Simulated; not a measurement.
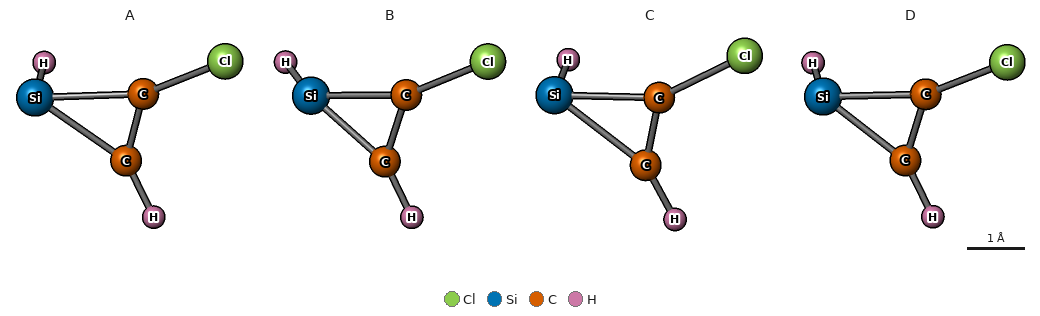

4 geometries from one relaxation of C₂H₂ClSi (charge −1), in shuffled order. A ball-and-stick model, seen from a free direction.



All numbers below come from RKS PBE-D4/def2-SVPD. Settings: force threshold 0.03 eV/Å; at most 250 steps.

Put them in the order of the run, from the start to the converged end.

Answer. B, D, A, C. They are steps 0, 1, 2, 7, at +31.6 kcal/mol, +8.64 kcal/mol, +1.77 kcal/mol relative to the last. The atom that moves furthest after the best rigid fit is an H atom (0.41 Å). Largest moves by element: H 0.41 Å, Si 0.35 Å, Cl 0.20 Å, C 0.14 Å. Among the contacts that change: C–Si 1.755 → 2.022 Å, H–Si 1.487 → 1.586 Å, C–Si 1.868 → 1.930 Å, C–Cl 1.770 → 1.829 Å. Among the angles between lasting bonds that change: C–Si–H 130.7° → 97.8°, C–Si–H 127.0° → 98.6°, Si–C–C 63.6° → 74.4°. The energy falls by 31.6 kcal/mol in 7 geometry steps. The largest force component goes from 5.1 to 0.025 eV/Å.

Run time: a run of the calculation behind this (6 atoms in its input) needed 26 s of wall time on 2 threads of Intel Xeon Platinum 8175M. Launch command: `dft run in.yaml --threads 2 --pin off --events-out ev --progress --plain --max-ram 4352MiB`. The host was shared with other jobs. The program was a development build.
